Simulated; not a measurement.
**Run report: AlNH3F, molecular dynamics (part 1 of 4)**

- system: AlNH3F
- method: RKS PBE0-D4/6-31G*

It belongs to a series of runs on one base structure; here: dynamics from the highest image of the converged band. Figures and captions count atoms from 1; the log counts them from 0 in places.

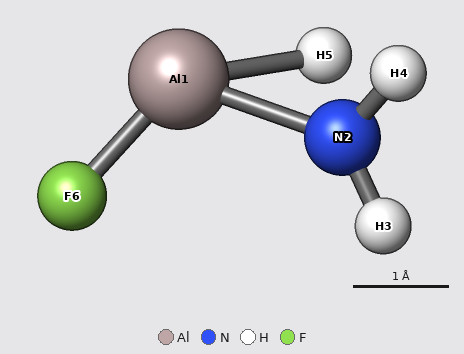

*The starting structure (ball-and-stick view, seen at a tilt; atoms are numbered from 1 in the order of the input). Sticks mark near contacts.*

Bond lengths as drawn: Al–F 1.66 Å, Al–H 1.72 Å, Al–N 1.89 Å and H–N 1.02 to 1.03 Å.

## Key numbers

| quantity | value |
| --- | --- |
| outcome | finished |
| mean temperature over the second half | 2317 K |
| trajectory | 200 steps, 100 fs |
| ensemble | nve |
| temperature in the input | 300.0 K |
| time step | 0.5 fs |
| potential energy (last step) | −10845.5424 eV |
| mean-field energy (last step) | −10845.5020 eV |
| largest force (length of the vector) (last step) | 3.684 eV/Å |
| hardware | 1 thread of Arm Neoverse V1, 24 GiB of memory available, shared host |
| wall time | 4.4 min |
| peak memory | 0.1 GiB |

## Remarks

So short a trajectory is not equilibrated.

## Input file
```yaml
crystal:
  periodic: [false, false, false]
  atoms:
    - { symbol: Al, position_ang: [0.34193, 0.522007, -0.167678] }
    - { symbol: "N", position_ang: [1.045239, -0.05849, 1.493146] }
    - { symbol: H, position_ang: [0.724076, -0.728203, 2.201734] }
    - { symbol: H, position_ang: [1.786566, 0.521379, 1.886945] }
    - { symbol: H, position_ang: [1.780972, -0.357059, 0.184412] }
    - { symbol: F, position_ang: [-1.256183, 0.100366, -0.35716] }
basis:
  gaussian: { orbitals: "6-31G*" }
hamiltonian:
  xc: pbe0
  dispersion: d4
md:
  timestep: 0.5
  n_steps: 200
  ensemble: nve
  temperature: 300.0
  initial_velocities: maxwell_boltzmann
  seed: 7000
```

Run as:
```bash
dft run input.yaml --threads 1 --pin off --max-ram 2048MiB --backend cpu --events-out ev --progress --plain --runs-dir out
```

## Log
```
Engine: dft, aarch64-unknown-linux-gnu
Functional definition: PBE0
  parameter a = 0.25
  parameter kappa = 0.804
  parameter beta = 0.06672455060314922
  exchange = (1 - a)*pbe_x(kappa = kappa, mu = beta*pi^2/3) + a*exact_x
  correlation = pbe_c(beta = beta)
566 factors; integrals over basis functions are off by at most 4.4e-4 eV
mean field evaluation 1: about -10837.1477 eV, gradient 6.1e1 eV
mean field evaluation 2: about -10817.4321 eV, gradient 1.0e2 eV
mean field evaluation 4: about -10844.2544 eV, gradient 1.1e1 eV
mean field evaluation 8: about -10844.5200 eV, gradient 1.5e-1 eV
mean field -10844.52007602 eV, -398.5287621142 hartree, gradient 1.3e-5 eV, S^2 0.000000; 0 other end points of the search recorded, 0 dependent functions left out
the calculation of the forces begins
reference -10844.52010506 eV, -398.5287631811 hartree; 16, 16 occupied and 39, 39 virtual orbitals, 566 factors
md step     0: t =     0.00 fs  T =   300.0 K  F+E_penalty+E_count = -10844.58008357 eV  E_kin = 0.155112 eV  conserved = -10844.42497157 eV  (24 SCF iters)
these checks for a lower state are left out or cut short: starts, cluster_reference, orbital_swaps, neighbouring_geometries, increment
566 factors; integrals over basis functions are off by at most 4.4e-4 eV
mean field evaluation 16: about -10844.5107 eV, gradient 8.5e-1 eV
mean field -10844.51313758 eV, -398.5285071312 hartree, gradient 4.2e-5 eV, S^2 0.000000; 0 other end points of the search recorded, 0 dependent functions left out
the calculation of the forces begins
reference -10844.51316668 eV, -398.5285082005 hartree; 16, 16 occupied and 39, 39 virtual orbitals, 566 factors
md step     1: t =     0.50 fs  T =   287.0 K  F+E_penalty+E_count = -10844.57329934 eV  E_kin = 0.148396 eV  conserved = -10844.42490363 eV  (25 SCF iters)
[... from here on the SCF iterations and repeated set-up lines of each step are left out, up to the last step ...]
md step     2: t =     1.00 fs  T =   252.4 K  F+E_penalty+E_count = -10844.55495644 eV  E_kin = 0.130493 eV  conserved = -10844.42446318 eV  (25 SCF iters)
md step     3: t =     1.50 fs  T =   209.7 K  F+E_penalty+E_count = -10844.53225088 eV  E_kin = 0.108432 eV  conserved = -10844.42381920 eV  (25 SCF iters)
md step     4: t =     2.00 fs  T =   177.7 K  F+E_penalty+E_count = -10844.51520655 eV  E_kin = 0.091859 eV  conserved = -10844.42334718 eV  (25 SCF iters)
md step     5: t =     2.50 fs  T =   169.5 K  F+E_penalty+E_count = -10844.51102611 eV  E_kin = 0.087659 eV  conserved = -10844.42336696 eV  (22 SCF iters)
md step     6: t =     3.00 fs  T =   184.8 K  F+E_penalty+E_count = -10844.51941871 eV  E_kin = 0.095563 eV  conserved = -10844.42385565 eV  (26 SCF iters)
md step     7: t =     3.50 fs  T =   209.8 K  F+E_penalty+E_count = -10844.53293508 eV  E_kin = 0.108466 eV  conserved = -10844.42446876 eV  (25 SCF iters)
md step     8: t =     4.00 fs  T =   226.6 K  F+E_penalty+E_count = -10844.54201304 eV  E_kin = 0.117169 eV  conserved = -10844.42484448 eV  (25 SCF iters)
md step     9: t =     4.50 fs  T =   223.6 K  F+E_penalty+E_count = -10844.54044918 eV  E_kin = 0.115604 eV  conserved = -10844.42484472 eV  (25 SCF iters)
md step    10: t =     5.00 fs  T =   199.5 K  F+E_penalty+E_count = -10844.52771504 eV  E_kin = 0.103162 eV  conserved = -10844.42455323 eV  (25 SCF iters)
md step    11: t =     5.50 fs  T =   162.0 K  F+E_penalty+E_count = -10844.50791453 eV  E_kin = 0.083771 eV  conserved = -10844.42414314 eV  (25 SCF iters)
md step    12: t =     6.00 fs  T =   122.7 K  F+E_penalty+E_count = -10844.48721740 eV  E_kin = 0.063450 eV  conserved = -10844.42376749 eV  (25 SCF iters)
md step    13: t =     6.50 fs  T =    92.7 K  F+E_penalty+E_count = -10844.47144246 eV  E_kin = 0.047922 eV  conserved = -10844.42352060 eV  (23 SCF iters)
md step    14: t =     7.00 fs  T =    79.4 K  F+E_penalty+E_count = -10844.46448321 eV  E_kin = 0.041039 eV  conserved = -10844.42344399 eV  (22 SCF iters)
md step    15: t =     7.50 fs  T =    85.1 K  F+E_penalty+E_count = -10844.46756649 eV  E_kin = 0.044023 eV  conserved = -10844.42354344 eV  (23 SCF iters)
md step    16: t =     8.00 fs  T =   107.0 K  F+E_penalty+E_count = -10844.47911743 eV  E_kin = 0.055317 eV  conserved = -10844.42380056 eV  (23 SCF iters)
md step    17: t =     8.50 fs  T =   137.2 K  F+E_penalty+E_count = -10844.49508243 eV  E_kin = 0.070914 eV  conserved = -10844.42416806 eV  (25 SCF iters)
md step    18: t =     9.00 fs  T =   164.8 K  F+E_penalty+E_count = -10844.50975922 eV  E_kin = 0.085203 eV  conserved = -10844.42455614 eV  (25 SCF iters)
md step    19: t =     9.50 fs  T =   178.9 K  F+E_penalty+E_count = -10844.51730129 eV  E_kin = 0.092475 eV  conserved = -10844.42482582 eV  (24 SCF iters)
md step    20: t =    10.00 fs  T =   172.3 K  F+E_penalty+E_count = -10844.51391953 eV  E_kin = 0.089099 eV  conserved = -10844.42482093 eV  (25 SCF iters)
md step    21: t =    10.50 fs  T =   146.5 K  F+E_penalty+E_count = -10844.50020216 eV  E_kin = 0.075738 eV  conserved = -10844.42446368 eV  (25 SCF iters)
md step    22: t =    11.00 fs  T =   112.6 K  F+E_penalty+E_count = -10844.48208414 eV  E_kin = 0.058209 eV  conserved = -10844.42387534 eV  (25 SCF iters)
md step    23: t =    11.50 fs  T =    87.8 K  F+E_penalty+E_count = -10844.46879080 eV  E_kin = 0.045406 eV  conserved = -10844.42338503 eV  (26 SCF iters)
md step    24: t =    12.00 fs  T =    86.1 K  F+E_penalty+E_count = -10844.46783754 eV  E_kin = 0.044519 eV  conserved = -10844.42331866 eV  (23 SCF iters)
md step    25: t =    12.50 fs  T =   109.3 K  F+E_penalty+E_count = -10844.48024010 eV  E_kin = 0.056523 eV  conserved = -10844.42371705 eV  (25 SCF iters)
md step    26: t =    13.00 fs  T =   146.3 K  F+E_penalty+E_count = -10844.49992324 eV  E_kin = 0.075626 eV  conserved = -10844.42429693 eV  (25 SCF iters)
md step    27: t =    13.50 fs  T =   180.2 K  F+E_penalty+E_count = -10844.51786063 eV  E_kin = 0.093155 eV  conserved = -10844.42470538 eV  (25 SCF iters)
md step    28: t =    14.00 fs  T =   198.4 K  F+E_penalty+E_count = -10844.52737472 eV  E_kin = 0.102602 eV  conserved = -10844.42477235 eV  (25 SCF iters)
md step    29: t =    14.50 fs  T =   198.0 K  F+E_penalty+E_count = -10844.52689569 eV  E_kin = 0.102348 eV  conserved = -10844.42454753 eV  (25 SCF iters)
md step    30: t =    15.00 fs  T =   184.2 K  F+E_penalty+E_count = -10844.51944806 eV  E_kin = 0.095264 eV  conserved = -10844.42418428 eV  (25 SCF iters)
md step    31: t =    15.50 fs  T =   167.5 K  F+E_penalty+E_count = -10844.51041920 eV  E_kin = 0.086592 eV  conserved = -10844.42382705 eV  (25 SCF iters)
md step    32: t =    16.00 fs  T =   158.1 K  F+E_penalty+E_count = -10844.50530942 eV  E_kin = 0.081745 eV  conserved = -10844.42356412 eV  (25 SCF iters)
md step    33: t =    16.50 fs  T =   164.1 K  F+E_penalty+E_count = -10844.50826481 eV  E_kin = 0.084833 eV  conserved = -10844.42343143 eV  (25 SCF iters)
md step    34: t =    17.00 fs  T =   189.5 K  F+E_penalty+E_count = -10844.52141634 eV  E_kin = 0.097983 eV  conserved = -10844.42343352 eV  (25 SCF iters)
md step    35: t =    17.50 fs  T =   234.4 K  F+E_penalty+E_count = -10844.54475519 eV  E_kin = 0.121197 eV  conserved = -10844.42355770 eV  (25 SCF iters)
md step    36: t =    18.00 fs  T =   295.1 K  F+E_penalty+E_count = -10844.57633960 eV  E_kin = 0.152566 eV  conserved = -10844.42377365 eV  (25 SCF iters)
md step    37: t =    18.50 fs  T =   365.2 K  F+E_penalty+E_count = -10844.61283235 eV  E_kin = 0.188812 eV  conserved = -10844.42402064 eV  (25 SCF iters)
md step    38: t =    19.00 fs  T =   437.8 K  F+E_penalty+E_count = -10844.65054191 eV  E_kin = 0.226348 eV  conserved = -10844.42419363 eV  (25 SCF iters)
md step    39: t =    19.50 fs  T =   508.6 K  F+E_penalty+E_count = -10844.68712588 eV  E_kin = 0.262973 eV  conserved = -10844.42415263 eV  (24 SCF iters)
md step    40: t =    20.00 fs  T =   580.1 K  F+E_penalty+E_count = -10844.72374026 eV  E_kin = 0.299956 eV  conserved = -10844.42378409 eV  (26 SCF iters, 3 dispersion substeps)
md step    41: t =    20.50 fs  T =   664.5 K  F+E_penalty+E_count = -10844.76665856 eV  E_kin = 0.343548 eV  conserved = -10844.42311027 eV  (26 SCF iters, 3 dispersion substeps)
md step    42: t =    21.00 fs  T =   782.1 K  F+E_penalty+E_count = -10844.82674579 eV  E_kin = 0.404369 eV  conserved = -10844.42237637 eV  (26 SCF iters, 3 dispersion substeps)
md step    43: t =    21.50 fs  T =   954.9 K  F+E_penalty+E_count = -10844.91568625 eV  E_kin = 0.493696 eV  conserved = -10844.42198997 eV  (25 SCF iters, 3 dispersion substeps)
md step    44: t =    22.00 fs  T =  1194.6 K  F+E_penalty+E_count = -10845.03999696 eV  E_kin = 0.617673 eV  conserved = -10844.42232427 eV  (24 SCF iters, 3 dispersion substeps)
md step    45: t =    22.50 fs  T =  1493.4 K  F+E_penalty+E_count = -10845.19570651 eV  E_kin = 0.772122 eV  conserved = -10844.42358426 eV  (25 SCF iters, 3 dispersion substeps)
md step    46: t =    23.00 fs  T =  1817.7 K  F+E_penalty+E_count = -10845.36566678 eV  E_kin = 0.939833 eV  conserved = -10844.42583379 eV  (25 SCF iters, 3 dispersion substeps)
md step    47: t =    23.50 fs  T =  2109.0 K  F+E_penalty+E_count = -10845.51934879 eV  E_kin = 1.090453 eV  conserved = -10844.42889544 eV  (24 SCF iters, 3 dispersion substeps)
md step    48: t =    24.00 fs  T =  2291.9 K  F+E_penalty+E_count = -10845.61680011 eV  E_kin = 1.185020 eV  conserved = -10844.43177983 eV  (24 SCF iters, 3 dispersion substeps)
md step    49: t =    24.50 fs  T =  2306.3 K  F+E_penalty+E_count = -10845.62455146 eV  E_kin = 1.192471 eV  conserved = -10844.43208024 eV  (23 SCF iters, 3 dispersion substeps)
md step    50: t =    25.00 fs  T =  2170.4 K  F+E_penalty+E_count = -10845.54958457 eV  E_kin = 1.122174 eV  conserved = -10844.42741073 eV  (23 SCF iters, 3 dispersion substeps)
md step    51: t =    25.50 fs  T =  2024.4 K  F+E_penalty+E_count = -10845.46699130 eV  E_kin = 1.046696 eV  conserved = -10844.42029503 eV  (23 SCF iters, 3 dispersion substeps)
md step    52: t =    26.00 fs  T =  2049.0 K  F+E_penalty+E_count = -10845.47813181 eV  E_kin = 1.059431 eV  conserved = -10844.41870034 eV  (24 SCF iters, 3 dispersion substeps)
md step    53: t =    26.50 fs  T =  2282.0 K  F+E_penalty+E_count = -10845.60463933 eV  E_kin = 1.179876 eV  conserved = -10844.42476317 eV  (24 SCF iters, 3 dispersion substeps)
md step    54: t =    27.00 fs  T =  2573.1 K  F+E_penalty+E_count = -10845.76156806 eV  E_kin = 1.330416 eV  conserved = -10844.43115222 eV  (24 SCF iters, 3 dispersion substeps)
md step    55: t =    27.50 fs  T =  2746.8 K  F+E_penalty+E_count = -10845.85296758 eV  E_kin = 1.420216 eV  conserved = -10844.43275123 eV  (23 SCF iters, 3 dispersion substeps)
md step    56: t =    28.00 fs  T =  2738.5 K  F+E_penalty+E_count = -10845.84664260 eV  E_kin = 1.415891 eV  conserved = -10844.43075210 eV  (24 SCF iters, 3 dispersion substeps)
md step    57: t =    28.50 fs  T =  2585.8 K  F+E_penalty+E_count = -10845.76481136 eV  E_kin = 1.336963 eV  conserved = -10844.42784798 eV  (23 SCF iters, 3 dispersion substeps)
md step    58: t =    29.00 fs  T =  2363.3 K  F+E_penalty+E_count = -10845.64732482 eV  E_kin = 1.221897 eV  conserved = -10844.42542779 eV  (24 SCF iters, 3 dispersion substeps)
md step    59: t =    29.50 fs  T =  2139.3 K  F+E_penalty+E_count = -10845.52984725 eV  E_kin = 1.106114 eV  conserved = -10844.42373310 eV  (24 SCF iters, 3 dispersion substeps)
md step    60: t =    30.00 fs  T =  1964.8 K  F+E_penalty+E_count = -10845.43847919 eV  E_kin = 1.015869 eV  conserved = -10844.42261019 eV  (25 SCF iters, 3 dispersion substeps)
md step    61: t =    30.50 fs  T =  1874.1 K  F+E_penalty+E_count = -10845.39090923 eV  E_kin = 0.968965 eV  conserved = -10844.42194386 eV  (24 SCF iters, 3 dispersion substeps)
md step    62: t =    31.00 fs  T =  1887.5 K  F+E_penalty+E_count = -10845.39763868 eV  E_kin = 0.975888 eV  conserved = -10844.42175030 eV  (24 SCF iters, 3 dispersion substeps)
md step    63: t =    31.50 fs  T =  2010.6 K  F+E_penalty+E_count = -10845.46167228 eV  E_kin = 1.039585 eV  conserved = -10844.42208684 eV  (24 SCF iters, 3 dispersion substeps)
md step    64: t =    32.00 fs  T =  2233.5 K  F+E_penalty+E_count = -10845.57776446 eV  E_kin = 1.154799 eV  conserved = -10844.42296538 eV  (24 SCF iters, 3 dispersion substeps)
md step    65: t =    32.50 fs  T =  2529.6 K  F+E_penalty+E_count = -10845.73231127 eV  E_kin = 1.307911 eV  conserved = -10844.42440051 eV  (24 SCF iters, 3 dispersion substeps)
md step    66: t =    33.00 fs  T =  2856.1 K  F+E_penalty+E_count = -10845.90325850 eV  E_kin = 1.476731 eV  conserved = -10844.42652786 eV  (24 SCF iters, 3 dispersion substeps)
md step    67: t =    33.50 fs  T =  3150.7 K  F+E_penalty+E_count = -10846.05861742 eV  E_kin = 1.629060 eV  conserved = -10844.42955785 eV  (24 SCF iters, 3 dispersion substeps)
md step    68: t =    34.00 fs  T =  3329.6 K  F+E_penalty+E_count = -10846.15479458 eV  E_kin = 1.721524 eV  conserved = -10844.43327022 eV  (24 SCF iters, 3 dispersion substeps)
md step    69: t =    34.50 fs  T =  3301.0 K  F+E_penalty+E_count = -10846.14268686 eV  E_kin = 1.706773 eV  conserved = -10844.43591356 eV  (24 SCF iters, 3 dispersion substeps)
md step    70: t =    35.00 fs  T =  3022.9 K  F+E_penalty+E_count = -10845.99656916 eV  E_kin = 1.562953 eV  conserved = -10844.43361636 eV  (24 SCF iters, 3 dispersion substeps)
md step    71: t =    35.50 fs  T =  2599.2 K  F+E_penalty+E_count = -10845.76811956 eV  E_kin = 1.343894 eV  conserved = -10844.42422560 eV  (24 SCF iters, 3 dispersion substeps)
md step    72: t =    36.00 fs  T =  2300.0 K  F+E_penalty+E_count = -10845.60444320 eV  E_kin = 1.189197 eV  conserved = -10844.41524657 eV  (24 SCF iters, 3 dispersion substeps)
md step    73: t =    36.50 fs  T =  2353.0 K  F+E_penalty+E_count = -10845.63454318 eV  E_kin = 1.216616 eV  conserved = -10844.41792758 eV  (24 SCF iters, 3 dispersion substeps)
md step    74: t =    37.00 fs  T =  2692.9 K  F+E_penalty+E_count = -10845.82076754 eV  E_kin = 1.392351 eV  conserved = -10844.42841606 eV  (24 SCF iters, 3 dispersion substeps)
md step    75: t =    37.50 fs  T =  3042.4 K  F+E_penalty+E_count = -10846.00797310 eV  E_kin = 1.573065 eV  conserved = -10844.43490761 eV  (24 SCF iters, 3 dispersion substeps)
md step    76: t =    38.00 fs  T =  3193.0 K  F+E_penalty+E_count = -10846.08562828 eV  E_kin = 1.650924 eV  conserved = -10844.43470419 eV  (24 SCF iters, 3 dispersion substeps)
md step    77: t =    38.50 fs  T =  3111.1 K  F+E_penalty+E_count = -10846.03998379 eV  E_kin = 1.608586 eV  conserved = -10844.43139743 eV  (24 SCF iters, 3 dispersion substeps)
md step    78: t =    39.00 fs  T =  2868.6 K  F+E_penalty+E_count = -10845.91096747 eV  E_kin = 1.483163 eV  conserved = -10844.42780481 eV  (24 SCF iters, 3 dispersion substeps)
md step    79: t =    39.50 fs  T =  2562.4 K  F+E_penalty+E_count = -10845.74966267 eV  E_kin = 1.324853 eV  conserved = -10844.42481016 eV  (24 SCF iters, 3 dispersion substeps)
md step    80: t =    40.00 fs  T =  2280.2 K  F+E_penalty+E_count = -10845.60152614 eV  E_kin = 1.178973 eV  conserved = -10844.42255344 eV  (23 SCF iters, 3 dispersion substeps)
md step    81: t =    40.50 fs  T =  2089.7 K  F+E_penalty+E_count = -10845.50167465 eV  E_kin = 1.080453 eV  conserved = -10844.42122212 eV  (24 SCF iters, 3 dispersion substeps)
md step    82: t =    41.00 fs  T =  2030.7 K  F+E_penalty+E_count = -10845.47097890 eV  E_kin = 1.049963 eV  conserved = -10844.42101561 eV  (24 SCF iters, 3 dispersion substeps)
md step    83: t =    41.50 fs  T =  2110.2 K  F+E_penalty+E_count = -10845.51285856 eV  E_kin = 1.091039 eV  conserved = -10844.42181921 eV  (23 SCF iters, 3 dispersion substeps)
md step    84: t =    42.00 fs  T =  2304.8 K  F+E_penalty+E_count = -10845.61489615 eV  E_kin = 1.191665 eV  conserved = -10844.42323074 eV  (23 SCF iters, 3 dispersion substeps)
md step    85: t =    42.50 fs  T =  2571.9 K  F+E_penalty+E_count = -10845.75473355 eV  E_kin = 1.329757 eV  conserved = -10844.42497702 eV  (23 SCF iters, 3 dispersion substeps)
md step    86: t =    43.00 fs  T =  2857.2 K  F+E_penalty+E_count = -10845.90449866 eV  E_kin = 1.477301 eV  conserved = -10844.42719724 eV  (24 SCF iters, 3 dispersion substeps)
md step    87: t =    43.50 fs  T =  3093.9 K  F+E_penalty+E_count = -10846.02987227 eV  E_kin = 1.599657 eV  conserved = -10844.43021482 eV  (24 SCF iters, 3 dispersion substeps)
md step    88: t =    44.00 fs  T =  3198.4 K  F+E_penalty+E_count = -10846.08742009 eV  E_kin = 1.653718 eV  conserved = -10844.43370257 eV  (23 SCF iters, 3 dispersion substeps)
md step    89: t =    44.50 fs  T =  3089.3 K  F+E_penalty+E_count = -10846.03271491 eV  E_kin = 1.597296 eV  conserved = -10844.43541881 eV  (24 SCF iters, 3 dispersion substeps)
md step    90: t =    45.00 fs  T =  2755.0 K  F+E_penalty+E_count = -10845.85574679 eV  E_kin = 1.424447 eV  conserved = -10844.43130000 eV  (23 SCF iters, 3 dispersion substeps)
md step    91: t =    45.50 fs  T =  2346.8 K  F+E_penalty+E_count = -10845.63452791 eV  E_kin = 1.213397 eV  conserved = -10844.42113068 eV  (24 SCF iters, 3 dispersion substeps)
md step    92: t =    46.00 fs  T =  2144.0 K  F+E_penalty+E_count = -10845.52362491 eV  E_kin = 1.108515 eV  conserved = -10844.41510956 eV  (23 SCF iters, 3 dispersion substeps)
md step    93: t =    46.50 fs  T =  2295.2 K  F+E_penalty+E_count = -10845.60831628 eV  E_kin = 1.186728 eV  conserved = -10844.42158787 eV  (23 SCF iters, 3 dispersion substeps)
md step    94: t =    47.00 fs  T =  2638.2 K  F+E_penalty+E_count = -10845.79614391 eV  E_kin = 1.364071 eV  conserved = -10844.43207280 eV  (23 SCF iters, 3 dispersion substeps)
md step    95: t =    47.50 fs  T =  2884.6 K  F+E_penalty+E_count = -10845.92763834 eV  E_kin = 1.491429 eV  conserved = -10844.43620969 eV  (24 SCF iters, 3 dispersion substeps)
md step    96: t =    48.00 fs  T =  2883.7 K  F+E_penalty+E_count = -10845.92499195 eV  E_kin = 1.490968 eV  conserved = -10844.43402416 eV  (24 SCF iters, 3 dispersion substeps)
md step    97: t =    48.50 fs  T =  2663.2 K  F+E_penalty+E_count = -10845.80649587 eV  E_kin = 1.376999 eV  conserved = -10844.42949695 eV  (24 SCF iters, 3 dispersion substeps)
md step    98: t =    49.00 fs  T =  2337.1 K  F+E_penalty+E_count = -10845.63355714 eV  E_kin = 1.208376 eV  conserved = -10844.42518080 eV  (24 SCF iters, 3 dispersion substeps)
md step    99: t =    49.50 fs  T =  2026.0 K  F+E_penalty+E_count = -10845.46974196 eV  E_kin = 1.047543 eV  conserved = -10844.42219944 eV  (23 SCF iters, 3 dispersion substeps)
md step   100: t =    50.00 fs  T =  1817.0 K  F+E_penalty+E_count = -10845.36046792 eV  E_kin = 0.939476 eV  conserved = -10844.42099239 eV  (24 SCF iters, 3 dispersion substeps)
md step   101: t =    50.50 fs  T =  1747.4 K  F+E_penalty+E_count = -10845.32480173 eV  E_kin = 0.903481 eV  conserved = -10844.42132034 eV  (24 SCF iters, 3 dispersion substeps)
```
